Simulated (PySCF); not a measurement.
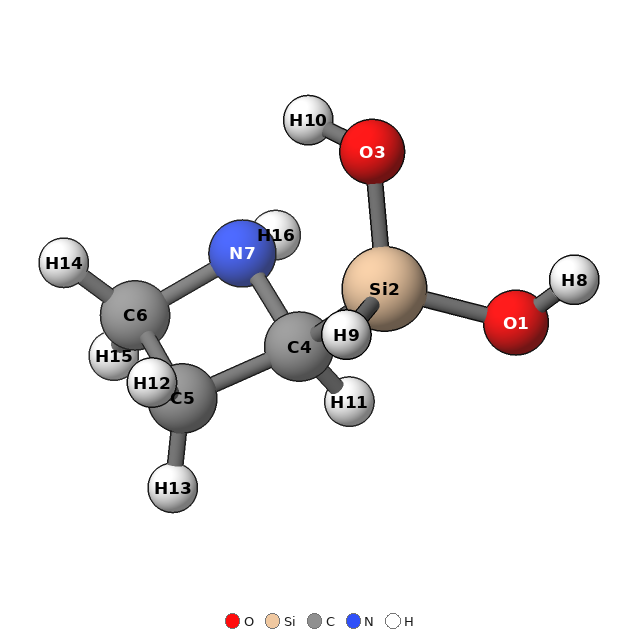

The geometry was computed by an optimisation with GFN2-xTB. No frequency run is at hand to confirm it as a minimum. Method: B3LYP/pcJ-1 indirect spin-spin coupling, non-relativistic, gas phase (PySCF 2.14.0). Isotopes: 13C, 1H, 15N, 17O, 29Si.

Give the spin–spin coupling constants of these pairs, with the number of bonds between them: O1/Si2, Si2/C4, Si2/O3, Si2/H9, Si2/H11, Si2/C5, Si2/N7, Si2/H10, Si2/H13, Si2/H16, Si2/C6.

| pair | bonds apart | J (Hz) |
| --- | --- | --- |
| O1, Si2 | 1 | −28.2 |
| Si2, C4 | 1 | −81.1 |
| Si2, O3 | 1 | −22.2 |
| Si2, H9 | 1 | −252.0 |
| Si2, H11 | 2 | −1.1 |
| Si2, C5 | 2 | −1.0 |
| Si2, N7 | 2 | 4.3 |
| Si2, H10 | 2 | −2.4 |
| Si2, H13 | 3 | −4.4 |
| Si2, H16 | 3 | −2.6 |
| Si2, C6 | 3 | −9.4 |

The geometry is semi-empirical. Around Si such bond lengths and angles can be off by a tenth of an ångström or more and by several degrees, and values that hang on the shape move with them.

The B3LYP/pcJ-1 indirect spin-spin coupling run behind this (16 atoms in its input) needed 2.3 min (wall time) on one thread of Arm Neoverse N1, with a peak memory of 1.1 GiB. The host was shared, so the time is rough.
